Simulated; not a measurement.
**Palladium, bcc: HSE06 at the PBE geometry**

Aim: see what exact exchange does to the levels, and what it costs. Spin polarisation is left out. The cell comes from an earlier PBE relaxation. Exact exchange is dear, so the k-mesh is coarse, and PBE is run on the same mesh for comparison.

Method: DFT, plane waves (420 eV) with PBE-made PAW files, scalar-relativistic; functionals as named at each step.

### 1 The system as given

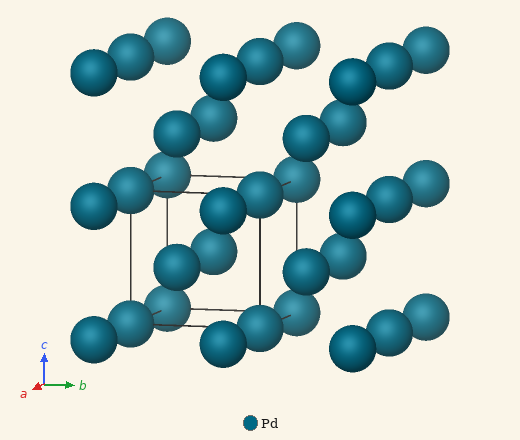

Start, viewed slightly off an axis; palladium blue. 2×2×2 conventional cells are drawn; the run uses a primitive one. Any atoms on the faces are drawn again on the opposite ones.

Structure file:

```cif
data_structure
_symmetry_space_group_name_H-M 'P 1'
_symmetry_Int_Tables_number 1
_cell_length_a 2.7195
_cell_length_b 2.7195
_cell_length_c 2.7195
_cell_angle_alpha 109.471
_cell_angle_beta 109.471
_cell_angle_gamma 109.471
_cell_volume 15.48
loop_
_atom_site_label
_atom_site_type_symbol
_atom_site_fract_x
_atom_site_fract_y
_atom_site_fract_z
_atom_site_occupancy
Pd1 Pd 0.00000 0.00000 0.00000 1
```

### 2 PBE on the coarse mesh

The run with PBE.

input.yaml reads:

```yaml
crystal:
  lattice:
    - [-1.5701088249, 1.5701088249, 1.5701088249]
    - [1.5701088249, -1.5701088249, 1.5701088249]
    - [1.5701088249, 1.5701088249, -1.5701088249]
  atoms:
    - { symbol: Pd, position: [0.0, 0.0, 0.0] }
hamiltonian:
  xc: pbe
  pseudopotentials:
    kind: paw
    paw:
      Pd: "pseudopotentials/Pd.paw"
basis:
  ecutwfc: 420
  fft_grid_basis: typed
kpoints:
  mp_grid: { grid: [7, 7, 7], shift: [0, 0, 0] }
magnetization:
  spin_polarized: false
scf:
  occupations: { method: fermi_dirac, width: 0.1 }
```

Launch:

```sh
> dft run input.yaml --threads 4 --pin off --max-ram 8192MiB --backend cpu --events-out ev --progress --plain --runs-dir out
```

Output (excerpt; [...] marks lines left out):

```text
Warning: RAYON_NUM_THREADS=4 ignored (pool sized by the plan → 4); use --threads N
[...]
Pseudopotentials: kind: paw
Pseudopotential: Pd, paw, valence charge 18, recommended cutoff 420 eV (normal), <dir>
Functional definition: PBE
[...]
Crystal: 1 atoms, lattice volume = 15.483 Å³
Basis set: ecut = 420 eV, 321 PW (Γ)
Bands: 13, of which v1, the nominal top of the filled ones, is band 9 counted from 1 (8 counted from 0)
Symmetry: 48 space group operations
Space group: Im-3m (ITA 229), of the structure as read, at distance tolerance 2.5e-5 Å
k-points: 20 of 343
[...]
SCF iter   1: F=—  HF=-6972.836855 eV  |F-HF|=—  |Δ(HF+E_count)|=         —  Δρ=5.96e-3  dr2=4.18e-3  ethr=1.77e-3  ⟨swp⟩=5.0  Hψ=1484  notcnv=0
[...]
SCF iter   6: F=-6972.835995 eV  HF=-6972.835995 eV  |F-HF|=1.82e-12  |Δ(HF+E_count)|=   1.62e-9  Δρ=7.06e-7  dr2=2.16e-11  ethr=1.46e-11  ⟨swp⟩=1.0  Hψ=753  notcnv=0
[...]
SCF converged after 6 iterations
Free energy (F): -6972.835995 eV
[...]
E sigma→0 (E₀):  -6972.811882 eV
Entropy (-TS):   -0.048226 eV (-48.226 meV/atom)
Fermi energy:    18.622519 eV
[...]
```

It took 0.66 s on 4 threads of Arm Neoverse V2, shared host; peak memory 0.24 GiB.

### 3 HSE06 on the coarse mesh

The run with HSE06.

Changes to input.yaml since step 2:

```diff
@@ -8,3 +8,3 @@
 hamiltonian:
-  xc: pbe
+  xc: hse06
   pseudopotentials:
@@ -22 +22,6 @@
   occupations: { method: fermi_dirac, width: 0.1 }
+output:
+  write_density: true
+  write_potential: true
+  elf: true
+  volumetric_format: npy
```

Launch:

```sh
> dft run input.yaml --threads 4 --pin off --max-ram 8192MiB --backend cpu --events-out ev --progress --plain --runs-dir out
```

Output (excerpt; [...] marks lines left out):

```text
Warning: RAYON_NUM_THREADS=4 ignored (pool sized by the plan → 4); use --threads N
[...]
[... 2 set-up lines as earlier in the session ...]
Functional definition: HSE06
[...]
Crystal: 1 atoms, lattice volume = 15.483 Å³
Basis set: ecut = 420 eV, 321 PW (Γ)
Bands: 13, of which v1, the nominal top of the filled ones, is band 9 counted from 1 (8 counted from 0)
[... 2 set-up lines as earlier in the session ...]
k-points: 20 of 343
[...]
SCF iter   1: F=—  HF=-6972.836048 eV  |F-HF|=—  |Δ(HF+E_count)|=         —  Δρ=4.68e-3  dr2=2.01e-3  ethr=1.77e-3  ⟨swp⟩=7.7  Hψ=1152  notcnv=0
[...]
Frozen-core exchange: fock
[...]
SCF 2 stopped early in 6 iterations: F = -6975.230688 eV  dr2 = 2.97e-6
hybrid outer 1: dexx = +6.548e-3 eV, tail = 3.68e-5 eV
[...]
Frozen-core exchange: fock
[...]
hybrid outer 2: dexx = +5.671e-6 eV, tail = 9.23e-8 eV, Δε = 5.72e-3 eV (about 3.63e-4 eV left of the loop's levels)
hybrid SCF converged: 2 outer / 11 inner (+6 warm-up), last move |dexx| = 5.67e-6 eV, tail = 9.23e-8 eV
Stability not checked: this state was not tested for a lower state beside it, because the functional holds exact exchange (a hybrid, or Hartree-Fock), whose exchange loop this test does not read (fock_operator; see scf.lower_state_search)
Free energy (F): -6975.231027 eV
Frozen-core exchange: fock
[...]
E sigma→0 (E₀):  -6975.211405 eV
Entropy (-TS):   -0.039244 eV (-39.244 meV/atom)
Fermi energy:    17.927722 eV
[...]
--- Band table (eV; the first three rows and the last of 20) ---
  k-point 0: bands = ["-70.3229", "-34.4703", "-34.4703", "-34.4703", "10.8193", "14.6287", "14.6287", "14.6287", "16.4153", "16.4153", "38.3727"]
[...]
  guard bands above this table: 2 of the run's 13 bands. The solve was not asked for them (output.publish_guard_bands: true or output.eigenvalues: true publishes all)
```

Wall time 2.6 s (4 threads of Arm Neoverse V2, shared host); peak memory 0.63 GiB.

The maps below are laid out on the conventional cell.

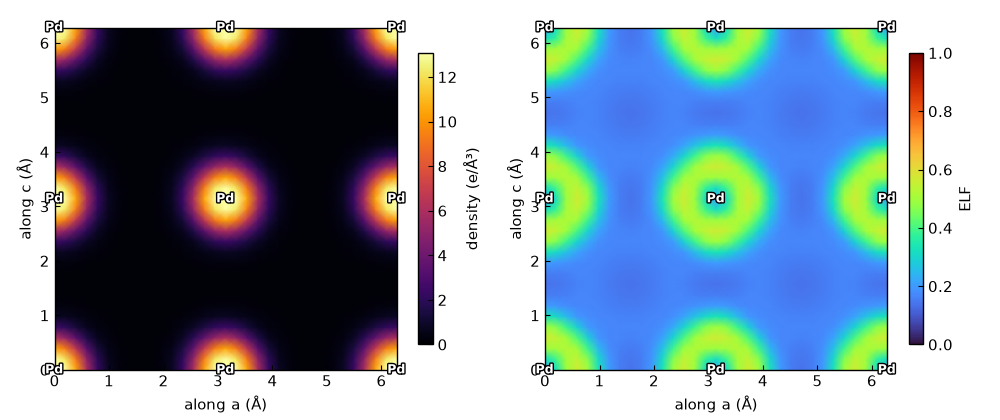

Density (left) and ELF (right) in the ac plane at y = 0.000 (fractional), which holds Pd. Only atoms in the plane are labelled. Both are smooth PAW fields of the valence electrons: close to the nuclei they are not physical.

### 4 Side by side

| functional | gap on the mesh | Fermi energy (eV) | SCF cycles | exchange loops | CPU time |
| --- | --- | --- | --- | --- | --- |
| PBE | none (levels filled in part) | 18.623 | 6 | - | 0.84 s |
| HSE06 | none (levels filled in part) | 17.928 | 17 | 2 | 7.1 s |

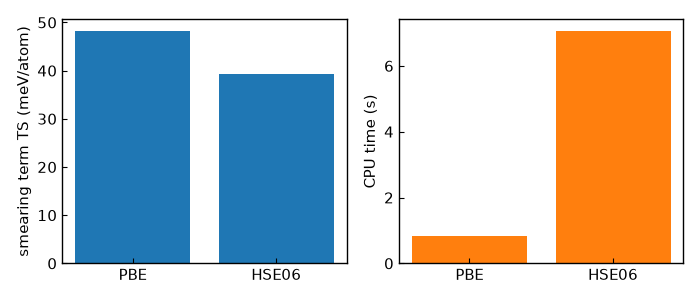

Smearing term and CPU time by functional.

### 5 Outcome

| quantity | value |
| --- | --- |
| PBE: gap | none (levels filled in part) |
| HSE06: gap | none (levels filled in part) |
| HSE06: SCF cycles, exchange loops | 17, 2 |
| HSE06: CPU time over that of PBE | 8.4 |

**Reading.** Neither PBE nor HSE06 shows a clean gap on this mesh. HSE06 cost 8.4 times the CPU time of PBE. The exchange operator of HSE06 was renewed in 2 outer loops. The total energies in the logs cannot be compared from one functional to another.
